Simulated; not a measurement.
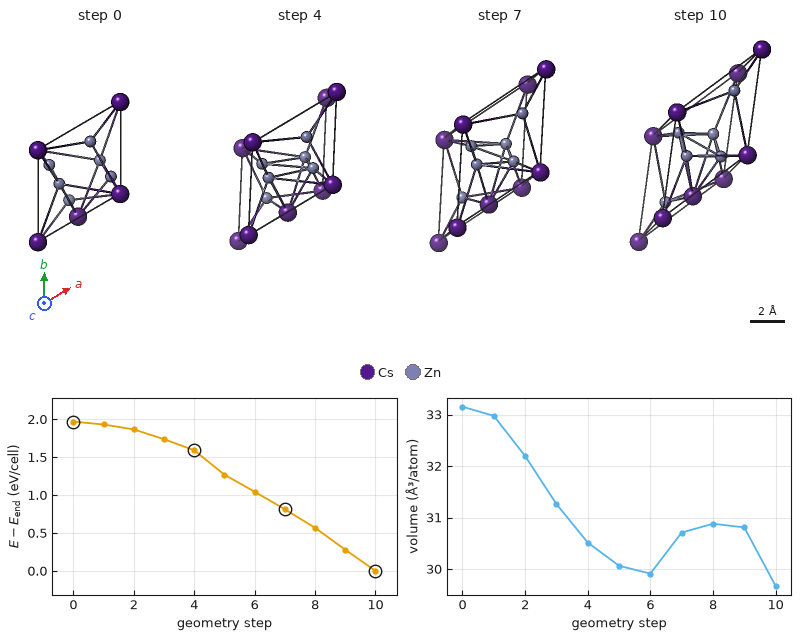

Frames of a relaxation of solid CsZn3 (built on the BiF3 (D0_3)_225 type) (coarse preliminary run), marked on the history of the run. Style: ball-and-stick. Shown: the cell of the calculation, reduced to other axes, along the c axis. Lengths and directions refer to the drawn axes.

Theory: DFT PBE, scalar-relativistic, plane waves, PAW.

Input
```yaml
crystal:
  lattice:
    - [-4.0411591051, -0.0602016036, -4.1495165936]
    - [-4.0173757373, -4.074887846, -0.0839849715]
    - [-7.9123325807, 4.0364539236, 4.0397325676]
  atoms:
    - { symbol: Cs, position: [0.4821280882, 0.5030221449, 0.5074628603] }
    - { symbol: Cs, position: [0.9948801033, 1.0121654724, 0.9970865934] }
    - { symbol: Zn, position: [0.2546988082, 0.2527167729, 0.2547145256] }
    - { symbol: Zn, position: [0.7478739729, 0.7624376572, 0.7401799254] }
    - { symbol: Zn, position: [0.6318447054, 0.6134391576, 0.1231192208] }
    - { symbol: Zn, position: [0.1326318924, 0.1059649686, 0.6252116765] }
    - { symbol: Zn, position: [0.882229838, 0.8757349956, 0.3742252914] }
    - { symbol: Zn, position: [0.3737125915, 0.3745188307, 0.8779999067] }
basis:
  ecutwfc: 420
kpoints:
  mp_grid: { grid: [6, 6, 6] }
hamiltonian:
  xc: pbe
scf:
  occupations: { method: gaussian, width: 0.1 }
output:
  forces: true
  stress: true
  eigenvalues: true
relax:
  adjacent_minimum: "off"
  f_tol: 0.015
  max_steps: 120
  cell: { stress_tol: 0.15 }
```

Run as
```bash
dft run input.yaml --threads 1 --pin off --max-ram 2560MiB --backend cpu --events-out ev --progress --plain --runs-dir out
```

### What happens along the run?

The run was cut off at its time limit before the relaxation converged, so the last structure is only a point on the way. Over 10 geometry steps the energy falls by 1.969 eV per cell of the calculation. Largest force component: 0.26 eV/Å at the start, 0.18 eV/Å at the end. Pressure: −0.17 GPa at the start and −0.91 GPa at the end. Zn8 moves most relative to the cell: 1.17 Å along [−3 −2 −1]. By element the largest moves are Zn 1.17 Å, Cs 0.14 Å. The volume changes by −10.5 %, with a 5.714 → 6.436 Å (+12.6 %), b 5.723 → 6.750 Å (+17.9 %), c 9.758 → 8.878 Å (−9.0 %), α 74.4° → 61.1°, β 90.0° → 66.7°, γ 60.9° → 44.9°. Among the contacts that change: Zn6–Zn7 3.923 → 2.649 Å, Zn6–Zn7 (another image) 4.109 → 2.974 Å, Zn5–Zn8 4.050 → 2.972 Å, Zn4–Zn8 3.562 → 2.642 Å. Among the angles between lasting bonds that change: Cs1–Zn7–Cs2 111.0° → 70.7°, Cs1–Zn8–Cs2 108.6° → 70.3°, Cs1–Zn6–Cs2 105.3° → 71.0°. The space group stays P1 (No. 1). From step 0 to 4: Zn7 moves most (0.51 Å), volume −8.0 %, energy −0.378 eV per cell of the calculation. From step 4 to 7: Zn5 moves most (0.59 Å), volume +0.6 %, energy −0.778 eV per cell of the calculation. From step 7 to 10: Zn8 moves most (0.48 Å), volume −3.4 %, energy −0.813 eV per cell of the calculation.

```json
{"step": "0", "E − E(0), meV/atom": "0.00", "largest force component, eV/Å": "0.2630", "pressure, GPa": "-0.17", "volume, Å³/atom": "33.152"}
{"step": "1", "E − E(0), meV/atom": "-4.68", "largest force component, eV/Å": "0.0885", "pressure, GPa": "-0.18", "volume, Å³/atom": "32.974"}
{"step": "2", "E − E(0), meV/atom": "-12.83", "largest force component, eV/Å": "0.1235", "pressure, GPa": "-0.04", "volume, Å³/atom": "32.195"}
{"step": "3", "E − E(0), meV/atom": "-28.84", "largest force component, eV/Å": "0.1894", "pressure, GPa": "0.21", "volume, Å³/atom": "31.263"}
{"step": "4", "E − E(0), meV/atom": "-47.23", "largest force component, eV/Å": "0.3588", "pressure, GPa": "0.49", "volume, Å³/atom": "30.515"}
{"step": "5", "E − E(0), meV/atom": "-87.43", "largest force component, eV/Å": "0.2722", "pressure, GPa": "0.68", "volume, Å³/atom": "30.063"}
{"step": "6", "E − E(0), meV/atom": "-115.52", "largest force component, eV/Å": "0.3758", "pressure, GPa": "1.16", "volume, Å³/atom": "29.910"}
{"step": "7", "E − E(0), meV/atom": "-144.42", "largest force component, eV/Å": "0.2570", "pressure, GPa": "0.59", "volume, Å³/atom": "30.708"}
{"step": "8", "E − E(0), meV/atom": "-175.03", "largest force component, eV/Å": "0.2769", "pressure, GPa": "0.09", "volume, Å³/atom": "30.879"}
{"step": "9", "E − E(0), meV/atom": "-211.04", "largest force component, eV/Å": "0.2047", "pressure, GPa": "-0.90", "volume, Å³/atom": "30.807"}
{"step": "10", "E − E(0), meV/atom": "-246.09", "largest force component, eV/Å": "0.1751", "pressure, GPa": "-0.91", "volume, Å³/atom": "29.672"}
```

Run time: the PBE cell relaxation behind this (8 atoms in its input) was stopped at its time limit after 22 min of wall time on one thread of Intel Xeon 6975P-C (Granite Rapids), with a peak memory of 1.3 GiB. The host was shared, so the time is rough. The program was a development build.
